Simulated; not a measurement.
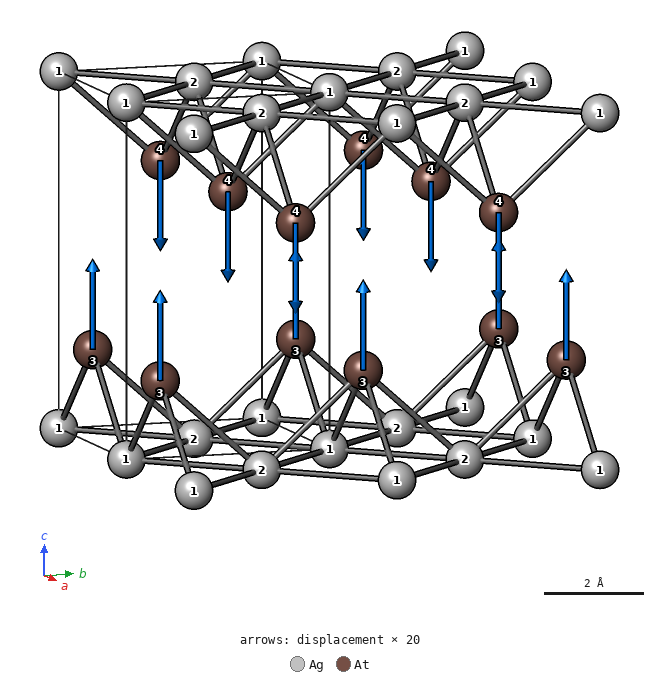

A relaxation of crystalline AgAt (built on the AgI-type type) (coarse preliminary run). The starting structure is drawn; blue arrows show the displacements (the part carried along by the change of the cell is left out), magnified 20 times.

A ball-and-stick model of the cell of the calculation, repeated 2 × 2 × 1 with one cell outlined, seen slightly off an axis.

Case: volume 34.113 Å^3/atom.

These are results of DFT PBEsol, scalar-relativistic, plane waves, PAW, not measurements. Settings: plane-wave cutoff 600 eV; k-point mesh 4 × 4 × 4; occupations gaussian; smearing width 0.05 eV; no spin polarisation; cell relaxed at fixed volume; force threshold 0.04 eV/Å; at most 40 steps.

Which element moves most?

Answer. Astatine: up to 0.094 Å, against 0.000 Å for silver.

What happened in the run?

Answer. The largest moves relative to the cell, 0.094 Å, are those of At3 and At4. At4 goes along −c. Ag stays in place. The drawn cell changes at constant volume: a = b 4.324 → 4.384 Å (+1.4 %), c 7.297 → 7.101 Å (−2.7 %). Among the contacts that change: Ag1–At3 2.896 → 2.946 Å, Ag1–Ag2 3.058 → 3.100 Å. The space group stays P4/nmm (No. 129). After 3 accepted moves (4 points after the start) the energy has fallen by 11.8 meV per atom. The largest force component goes from 0.49 to 0.0068 eV/Å. The pressure goes from 1.51 to −0.35 GPa. At 1 point the geometry stayed and the basis and grid were re-selected for the new cell (energy shift of 0.1 meV per atom at most each time). The run took of the order of 2 core-minutes on a shared host.

Limits of the set-up: the cutoff lies below the recommended one.
